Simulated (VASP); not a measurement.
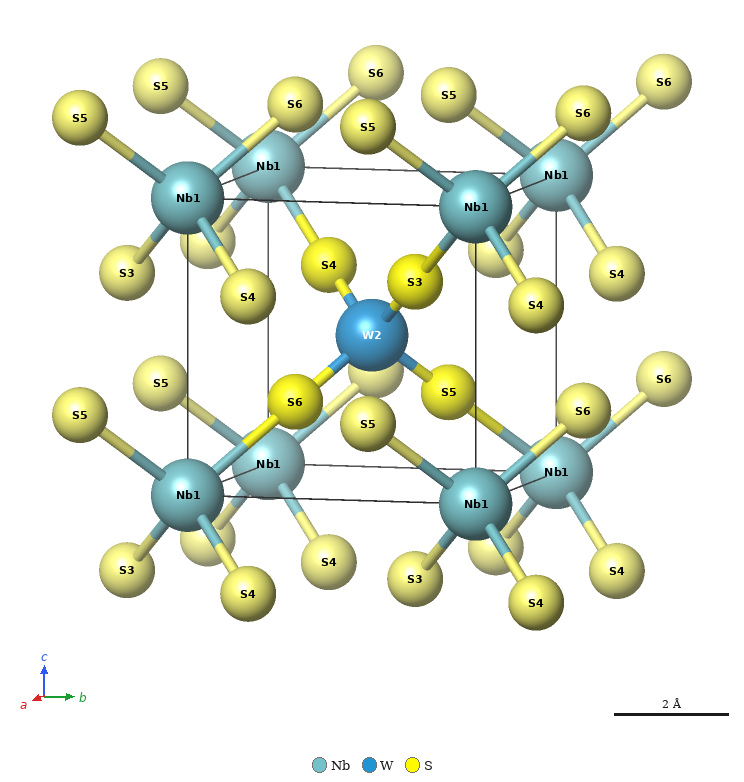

**Figure 1.** The structure as given in the input (ball-and-stick view of the cell of the calculation, seen slightly off an axis; neighbours outside the cell are drawn fainter; atoms are numbered from 1 in the order of the input).

Run report: NbWS4, geometry relaxation (part 1 of 4)

- system: NbWS4 (P-43m, 6 atoms in the cell)
- method: Kohn-Sham DFT of a periodic cell, PBE, VASP PAW PBE potentials, recommended, no spin polarisation (VASP 6.6.1)

The structure was built on a prototype by a generator; it need not be a known phase.

## OSZICAR
```
N       E                     dE             d eps       ncg     rms          rms(c)
DAV:   1     0.483002584738E+03    0.48300E+03   -0.25774E+04   272   0.156E+03
DAV:   2    -0.173150750049E+01   -0.48473E+03   -0.47574E+03   324   0.461E+02
DAV:   3    -0.359812917227E+02   -0.34250E+02   -0.33843E+02   384   0.106E+02
DAV:   4    -0.372963244985E+02   -0.13150E+01   -0.12925E+01   344   0.206E+01
DAV:   5    -0.373900783194E+02   -0.93754E-01   -0.92963E-01   400   0.404E+00    0.583E+01
RMM:   6    -0.326579039604E+02    0.47322E+01   -0.37179E+01   344   0.211E+01    0.335E+01
RMM:   7    -0.321248197239E+02    0.53308E+00   -0.60725E+00   297   0.149E+01    0.112E+01
RMM:   8    -0.323890481509E+02   -0.26423E+00   -0.41668E+00   355   0.645E+00    0.307E+00
RMM:   9    -0.324216675251E+02   -0.32619E-01   -0.51477E-01   315   0.420E+00    0.780E-01
RMM:  10    -0.324326286014E+02   -0.10961E-01   -0.38667E-01   365   0.244E+00    0.588E-01
RMM:  11    -0.324523853176E+02   -0.19757E-01   -0.20199E-01   385   0.139E+00    0.324E-01
RMM:  12    -0.324619641627E+02   -0.95788E-02   -0.11982E-01   347   0.853E-01    0.218E-01
RMM:  13    -0.324657326031E+02   -0.37684E-02   -0.44774E-02   349   0.740E-01    0.133E-01
RMM:  14    -0.324693049383E+02   -0.35723E-02   -0.41467E-02   309   0.495E-01    0.315E-02
RMM:  15    -0.324717153590E+02   -0.24104E-02   -0.23913E-02   258   0.364E-01    0.597E-02
RMM:  16    -0.324736594826E+02   -0.19441E-02   -0.19442E-02   241   0.287E-01    0.841E-02
RMM:  17    -0.324755253641E+02   -0.18659E-02   -0.14615E-02   253   0.262E-01    0.174E-01
RMM:  18    -0.324758255495E+02   -0.30019E-03   -0.93089E-03   237   0.218E-01    0.120E-01
RMM:  19    -0.324758628181E+02   -0.37269E-04   -0.54468E-03   286   0.209E-01    0.429E-02
RMM:  20    -0.324762613159E+02   -0.39850E-03   -0.39954E-03   205   0.142E-01    0.469E-02
RMM:  21    -0.324764676516E+02   -0.20634E-03   -0.22564E-03   188   0.112E-01    0.394E-02
RMM:  22    -0.324766168856E+02   -0.14923E-03   -0.16670E-03   166   0.102E-01    0.276E-02
RMM:  23    -0.324767152874E+02   -0.98402E-04   -0.99748E-04   163   0.992E-02
   1 F= -.32476715E+02 E0= -.32452070E+02  d E =-.324767E+02
       N       E                     dE             d eps       ncg     rms          rms(c)
DAV:   1    -0.204564300808E+03   -0.17209E+03   -0.49728E+03   304   0.591E+02    0.232E+02
RMM:   2    -0.146326918089E+02    0.18993E+03   -0.83809E+02   315   0.210E+02    0.106E+02
RMM:   3    -0.395592460100E+02   -0.24927E+02   -0.24101E+02   337   0.723E+01    0.887E+01
RMM:   4    -0.458327959966E+02   -0.62735E+01   -0.18638E+02   359   0.483E+01    0.733E+01
RMM:   5    -0.337301929947E+02    0.12103E+02   -0.63518E+01   346   0.278E+01    0.572E+01
RMM:   6    -0.529501350448E+02   -0.19220E+02   -0.16131E+02   391   0.523E+01    0.329E+01
RMM:   7    -0.530413507875E+02   -0.91216E-01   -0.53793E+01   377   0.227E+01    0.337E+01
RMM:   8    -0.289825460688E+02    0.24059E+02   -0.37049E+01   347   0.299E+01    0.138E+01
RMM:   9    -0.317904640910E+02   -0.28079E+01   -0.57331E+01   379   0.193E+01    0.769E+00
RMM:  10    -0.350627089143E+02   -0.32722E+01   -0.26129E+01   392   0.123E+01    0.804E+00
RMM:  11    -0.352415900713E+02   -0.17888E+00   -0.77592E+00   401   0.658E+00    0.859E+00
RMM:  12    -0.338470317883E+02    0.13946E+01   -0.18143E+00   354   0.412E+00    0.759E+00
RMM:  13    -0.312486816594E+02    0.25984E+01   -0.63375E+00   396   0.889E+00    0.397E+00
RMM:  14    -0.315153571981E+02   -0.26668E+00   -0.74452E+00   390   0.772E+00    0.410E+00
RMM:  15    -0.311940925141E+02    0.32126E+00   -0.10098E+00   356   0.444E+00    0.250E+00
RMM:  16    -0.311698493361E+02    0.24243E-01   -0.25178E-01   379   0.160E+00    0.206E+00
RMM:  17    -0.312176556495E+02   -0.47806E-01   -0.34598E-01   375   0.193E+00    0.234E+00
RMM:  18    -0.312507135149E+02   -0.33058E-01   -0.30404E-01   392   0.135E+00    0.244E+00
RMM:  19    -0.312598536927E+02   -0.91402E-02   -0.20839E-01   390   0.120E+00    0.240E+00
RMM:  20    -0.311524601632E+02    0.10739E+00   -0.13577E-01   361   0.128E+00    0.136E+00
RMM:  21    -0.311493777043E+02    0.30825E-02   -0.11098E-01   369   0.864E-01    0.111E+00
RMM:  22    -0.311260056462E+02    0.23372E-01   -0.88703E-02   385   0.104E+00    0.395E-01
RMM:  23    -0.311345773554E+02   -0.85717E-02   -0.34022E-02   382   0.577E-01    0.567E-01
RMM:  24    -0.311337764690E+02    0.80089E-03   -0.29341E-02   380   0.447E-01    0.354E-01
RMM:  25    -0.311354054289E+02   -0.16290E-02   -0.21070E-02   342   0.344E-01    0.282E-01
RMM:  26    -0.311364879027E+02   -0.10825E-02   -0.14092E-02   332   0.280E-01    0.203E-01
RMM:  27    -0.311381423028E+02   -0.16544E-02   -0.20277E-02   377   0.411E-01    0.208E-01
RMM:  28    -0.311392031376E+02   -0.10608E-02   -0.10839E-02   314   0.229E-01    0.222E-01
RMM:  29    -0.311393836722E+02   -0.18053E-03   -0.62526E-03   247   0.165E-01    0.182E-01
RMM:  30    -0.311393726387E+02    0.11034E-04   -0.53390E-03   220   0.146E-01    0.997E-02
RMM:  31    -0.311399417640E+02   -0.56913E-03   -0.62054E-03   190   0.116E-01    0.867E-02
RMM:  32    -0.311402665550E+02   -0.32479E-03   -0.40912E-03   205   0.122E-01    0.538E-02
RMM:  33    -0.311406179796E+02   -0.35142E-03   -0.33131E-03   168   0.959E-02    0.532E-02
RMM:  34    -0.311409018911E+02   -0.28391E-03   -0.26404E-03   147   0.821E-02    0.586E-02
RMM:  35    -0.311411673277E+02   -0.26544E-03   -0.24554E-03   138   0.798E-02    0.627E-02
RMM:  36    -0.311413384427E+02   -0.17112E-03   -0.21517E-03   163   0.820E-02    0.407E-02
RMM:  37    -0.311415114175E+02   -0.17297E-03   -0.19106E-03   172   0.841E-02    0.302E-02
RMM:  38    -0.311417109974E+02   -0.19958E-03   -0.20114E-03   153   0.908E-02    0.368E-02
RMM:  39    -0.311419020176E+02   -0.19102E-03   -0.18245E-03   131   0.861E-02    0.230E-02
RMM:  40    -0.311420402356E+02   -0.13822E-03   -0.13076E-03   128   0.732E-02    0.268E-02
RMM:  41    -0.311421583417E+02   -0.11811E-03   -0.11939E-03   121   0.680E-02    0.181E-02
RMM:  42    -0.311422706946E+02   -0.11235E-03   -0.11294E-03   130   0.524E-02    0.197E-02
RMM:  43    -0.311425700088E+02   -0.29931E-03   -0.24423E-03   123   0.483E-02    0.148E-02
RMM:  44    -0.311427343785E+02   -0.16437E-03   -0.12602E-03   100   0.404E-02    0.160E-02
RMM:  45    -0.311428382447E+02   -0.10387E-03   -0.10069E-03    91   0.383E-02    0.152E-02
RMM:  46    -0.311429348975E+02   -0.96653E-04   -0.94166E-04    87   0.352E-02
   2 F= -.31142935E+02 E0= -.31053106E+02  d E =0.133378E+01
       N       E                     dE             d eps       ncg     rms          rms(c)
DAV:   1    -0.358064143953E+02   -0.46636E+01   -0.13063E+02   352   0.738E+01    0.137E+01
RMM:   2    -0.330609259883E+02    0.27455E+01   -0.11339E+01   287   0.217E+01    0.536E+00
RMM:   3    -0.332168852555E+02   -0.15596E+00   -0.46080E+00   348   0.872E+00    0.508E+00
RMM:   4    -0.325772162647E+02    0.63967E+00   -0.16076E+00   335   0.641E+00    0.309E+00
RMM:   5    -0.326110262256E+02   -0.33810E-01   -0.68169E-01   359   0.378E+00    0.200E+00
RMM:   6    -0.325717143794E+02    0.39312E-01   -0.18294E-01   365   0.180E+00    0.104E+00
RMM:   7    -0.325740226188E+02   -0.23082E-02   -0.10402E-01   362   0.147E+00    0.110E+00
RMM:   8    -0.325738362408E+02    0.18638E-03   -0.53572E-02   368   0.950E-01    0.467E-01
RMM:   9    -0.325734250386E+02    0.41120E-03   -0.24980E-02   348   0.693E-01    0.160E-01
RMM:  10    -0.325743583149E+02   -0.93328E-03   -0.10721E-02   363   0.383E-01    0.114E-01
RMM:  11    -0.325748250641E+02   -0.46675E-03   -0.62596E-03   280   0.238E-01    0.703E-02
RMM:  12    -0.325750771442E+02   -0.25208E-03   -0.24817E-03   228   0.170E-01    0.221E-02
RMM:  13    -0.325752529860E+02   -0.17584E-03   -0.18640E-03   226   0.146E-01    0.332E-02
RMM:  14    -0.325753346363E+02   -0.81650E-04   -0.96331E-04   203   0.119E-01
   3 F= -.32575335E+02 E0= -.32515196E+02  d E =-.986193E-01
       N       E                     dE             d eps       ncg     rms          rms(c)
DAV:   1    -0.372683312998E+02   -0.46931E+01   -0.12562E+02   308   0.740E+01    0.141E+01
RMM:   2    -0.344416612747E+02    0.28267E+01   -0.99514E+00   290   0.209E+01    0.416E+00
RMM:   3    -0.344141701761E+02    0.27491E-01   -0.50496E+00   346   0.946E+00    0.378E+00
RMM:   4    -0.342641731636E+02    0.15000E+00   -0.10468E+00   351   0.465E+00    0.306E+00
RMM:   5    -0.342518589707E+02    0.12314E-01   -0.84608E-01   347   0.404E+00    0.166E+00
RMM:   6    -0.342452596680E+02    0.65993E-02   -0.21619E-01   373   0.210E+00    0.136E+00
RMM:   7    -0.342222166712E+02    0.23043E-01   -0.31340E-01   370   0.248E+00    0.891E-01
RMM:   8    -0.342238590591E+02   -0.16424E-02   -0.50460E-02   316   0.108E+00    0.278E-01
RMM:   9    -0.342257966548E+02   -0.19376E-02   -0.26743E-02   331   0.549E-01    0.256E-01
RMM:  10    -0.342268255330E+02   -0.10289E-02   -0.13396E-02   356   0.515E-01    0.171E-01
RMM:  11    -0.342271227116E+02   -0.29718E-03   -0.74517E-03   303   0.291E-01    0.558E-02
RMM:  12    -0.342274285120E+02   -0.30580E-03   -0.31303E-03   234   0.178E-01    0.666E-02
RMM:  13    -0.342276955878E+02   -0.26708E-03   -0.31820E-03   255   0.176E-01    0.109E-01
RMM:  14    -0.342278500446E+02   -0.15446E-03   -0.17324E-03   214   0.134E-01    0.132E-01
RMM:  15    -0.342279686079E+02   -0.11856E-03   -0.12927E-03   194   0.111E-01    0.127E-01
RMM:  16    -0.342279828586E+02   -0.14251E-04   -0.77586E-04   181   0.100E-01
   4 F= -.34227983E+02 E0= -.34194261E+02  d E =-.175127E+01
       N       E                     dE             d eps       ncg     rms          rms(c)
DAV:   1    -0.586428323858E+02   -0.24415E+02   -0.87057E+02   334   0.201E+02    0.578E+01
RMM:   2    -0.403145728091E+02    0.18328E+02   -0.56179E+01   259   0.503E+01    0.149E+01
RMM:   3    -0.387740583717E+02    0.15405E+01   -0.36755E+01   295   0.304E+01    0.135E+01
RMM:   4    -0.389626640023E+02   -0.18861E+00   -0.47694E+00   323   0.142E+01    0.103E+01
RMM:   5    -0.391124737475E+02   -0.14981E+00   -0.13779E+00   337   0.646E+00    0.700E+00
RMM:   6    -0.391834826400E+02   -0.71009E-01   -0.12043E+00   379   0.422E+00    0.429E+00
RMM:   7    -0.391918643866E+02   -0.83817E-02   -0.54732E-01   357   0.353E+00    0.118E+00
RMM:   8    -0.391760993392E+02    0.15765E-01   -0.28910E-01   353   0.267E+00    0.137E+00
RMM:   9    -0.391786855429E+02   -0.25862E-02   -0.12132E-01   352   0.160E+00    0.776E-01
RMM:  10    -0.391834845610E+02   -0.47990E-02   -0.70895E-02   374   0.875E-01    0.832E-01
RMM:  11    -0.391861340654E+02   -0.26495E-02   -0.32145E-02   358   0.750E-01    0.383E-01
RMM:  12    -0.391888591420E+02   -0.27251E-02   -0.30622E-02   324   0.500E-01    0.142E-01
RMM:  13    -0.391904887669E+02   -0.16296E-02   -0.16990E-02   282   0.335E-01    0.172E-01
RMM:  14    -0.391916982978E+02   -0.12095E-02   -0.11622E-02   255   0.257E-01    0.174E-01
RMM:  15    -0.391922296874E+02   -0.53139E-03   -0.59041E-03   223   0.214E-01    0.157E-01
RMM:  16    -0.391925892565E+02   -0.35957E-03   -0.43275E-03   218   0.175E-01    0.142E-01
RMM:  17    -0.391928807215E+02   -0.29147E-03   -0.24974E-03   191   0.153E-01    0.174E-01
RMM:  18    -0.391930442540E+02   -0.16353E-03   -0.29074E-03   198   0.147E-01    0.143E-01
RMM:  19    -0.391931488408E+02   -0.10459E-03   -0.11585E-03   174   0.126E-01    0.143E-01
RMM:  20    -0.391932236847E+02   -0.74844E-04   -0.11409E-03   174   0.119E-01    0.128E-01
RMM:  21    -0.391932847664E+02   -0.61082E-04   -0.68975E-04   158   0.108E-01
   5 F= -.39193285E+02 E0= -.39172105E+02  d E =-.671657E+01
       N       E                     dE             d eps       ncg     rms          rms(c)
DAV:   1    -0.444874192079E+02   -0.52942E+01   -0.21615E+02   294   0.110E+02    0.309E+01
RMM:   2    -0.407416434607E+02    0.37458E+01   -0.16466E+01   280   0.278E+01    0.948E+00
RMM:   3    -0.402106101495E+02    0.53103E+00   -0.66147E+00   291   0.146E+01    0.424E+00
RMM:   4    -0.402545529164E+02   -0.43943E-01   -0.10224E+00   316   0.646E+00    0.316E+00
RMM:   5    -0.402882915694E+02   -0.33739E-01   -0.39040E-01   348   0.282E+00    0.306E+00
RMM:   6    -0.403045003769E+02   -0.16209E-01   -0.74326E-02   349   0.158E+00    0.184E+00
RMM:   7    -0.403099078317E+02   -0.54075E-02   -0.58205E-02   333   0.954E-01    0.101E+00
RMM:   8    -0.403041149236E+02    0.57929E-02   -0.40084E-02   331   0.109E+00    0.570E-01
RMM:   9    -0.403053424042E+02   -0.12275E-02   -0.21869E-02   339   0.549E-01    0.126E-01
RMM:  10    -0.403058291492E+02   -0.48674E-03   -0.64873E-03   345   0.337E-01    0.156E-01
RMM:  11    -0.403062492069E+02   -0.42006E-03   -0.50491E-03   298   0.204E-01    0.445E-02
RMM:  12    -0.403064217404E+02   -0.17253E-03   -0.22309E-03   252   0.188E-01    0.883E-02
RMM:  13    -0.403066948991E+02   -0.27316E-03   -0.25984E-03   186   0.131E-01    0.102E-01
RMM:  14    -0.403066858216E+02    0.90775E-05   -0.67870E-04   177   0.108E-01
   6 F= -.40306686E+02 E0= -.40284680E+02  d E =-.782997E+01
       N       E                     dE             d eps       ncg     rms          rms(c)
DAV:   1    -0.404156915440E+02   -0.10900E+00   -0.46850E+00   312   0.173E+01    0.396E+00
RMM:   2    -0.403384256764E+02    0.77266E-01   -0.41502E-01   313   0.459E+00    0.155E+00
RMM:   3    -0.403263804292E+02    0.12045E-01   -0.12158E-01   295   0.185E+00    0.365E-01
RMM:   4    -0.403254243028E+02    0.95613E-03   -0.29438E-02   334   0.975E-01    0.258E-01
RMM:   5    -0.403255331659E+02   -0.10886E-03   -0.81166E-03   335   0.465E-01    0.190E-01
RMM:   6    -0.403256166969E+02   -0.83531E-04   -0.26254E-03   323   0.267E-01    0.551E-02
RMM:   7    -0.403257288224E+02   -0.11213E-03   -0.14487E-03   222   0.157E-01    0.430E-02
RMM:   8    -0.403257651130E+02   -0.36291E-04   -0.50050E-04   162   0.101E-01
   7 F= -.40325765E+02 E0= -.40303908E+02  d E =-.784905E+01
       N       E                     dE             d eps       ncg     rms          rms(c)
DAV:   1    -0.403407451153E+02   -0.15016E-01   -0.58173E-01   312   0.601E+00    0.143E+00
RMM:   2    -0.403307068891E+02    0.10038E-01   -0.51054E-02   311   0.160E+00    0.540E-01
RMM:   3    -0.403291832031E+02    0.15237E-02   -0.15480E-02   295   0.681E-01    0.116E-01
RMM:   4    -0.403291788569E+02    0.43462E-05   -0.34740E-03   325   0.331E-01    0.964E-02
RMM:   5    -0.403292085038E+02   -0.29647E-04   -0.92147E-04   221   0.162E-01
   8 F= -.40329209E+02 E0= -.40307298E+02  d E =-.785249E+01
       N       E                     dE             d eps       ncg     rms          rms(c)
DAV:   1    -0.492884521706E+02   -0.89593E+01   -0.25097E+02   328   0.132E+02    0.285E+01
RMM:   2    -0.422374041195E+02    0.70510E+01   -0.23378E+01   335   0.317E+01    0.784E+00
RMM:   3    -0.413312994725E+02    0.90610E+00   -0.71021E+00   330   0.160E+01    0.537E+00
RMM:   4    -0.413431171196E+02   -0.11818E-01   -0.13886E+00   313   0.649E+00    0.432E+00
RMM:   5    -0.413798566317E+02   -0.36740E-01   -0.43379E-01   363   0.359E+00    0.346E+00
RMM:   6    -0.414313265050E+02   -0.51470E-01   -0.24363E-01   365   0.237E+00    0.129E+00
RMM:   7    -0.414216039841E+02    0.97225E-02   -0.21789E-01   343   0.210E+00    0.783E-01
RMM:   8    -0.414227869228E+02   -0.11829E-02   -0.60223E-02   343   0.130E+00    0.508E-01
RMM:   9    -0.414260345232E+02   -0.32476E-02   -0.34032E-02   361   0.685E-01    0.624E-01
RMM:  10    -0.414280150457E+02   -0.19805E-02   -0.15817E-02   303   0.435E-01    0.708E-01
RMM:  11    -0.414262882276E+02    0.17268E-02   -0.17580E-02   363   0.548E-01    0.371E-01
RMM:  12    -0.414268447387E+02   -0.55651E-03   -0.68034E-03   342   0.378E-01    0.209E-01
RMM:  13    -0.414273351420E+02   -0.49040E-03   -0.39594E-03   306   0.294E-01    0.238E-01
RMM:  14    -0.414275675330E+02   -0.23239E-03   -0.21619E-03   243   0.199E-01    0.254E-01
RMM:  15    -0.414278986221E+02   -0.33109E-03   -0.14974E-03   240   0.152E-01    0.305E-01
RMM:  16    -0.414283668835E+02   -0.46826E-03   -0.12738E-03   259   0.162E-01    0.361E-01
RMM:  17    -0.414287202155E+02   -0.35333E-03   -0.78225E-04   250   0.170E-01    0.412E-01
RMM:  18    -0.414286651559E+02    0.55060E-04   -0.32188E-04   173   0.143E-01
   9 F= -.41428665E+02 E0= -.41409185E+02  d E =-.109946E+01
       N       E                     dE             d eps       ncg     rms          rms(c)
DAV:   1    -0.415338702492E+02   -0.10515E+00   -0.29136E+00   352   0.150E+01    0.275E+00
RMM:   2    -0.414578956196E+02    0.75975E-01   -0.28696E-01   340   0.356E+00    0.920E-01
RMM:   3    -0.414455288363E+02    0.12367E-01   -0.61566E-02   345   0.159E+00    0.384E-01
```

Timing: the PBE cell relaxation behind this (6 atoms in its input) took 1.7 min (wall time) on one MPI rank of Intel Xeon 6975P-C (Granite Rapids). Command: `mpirun -np 1 vasp_std > vasp.out`. The host was shared with other jobs.
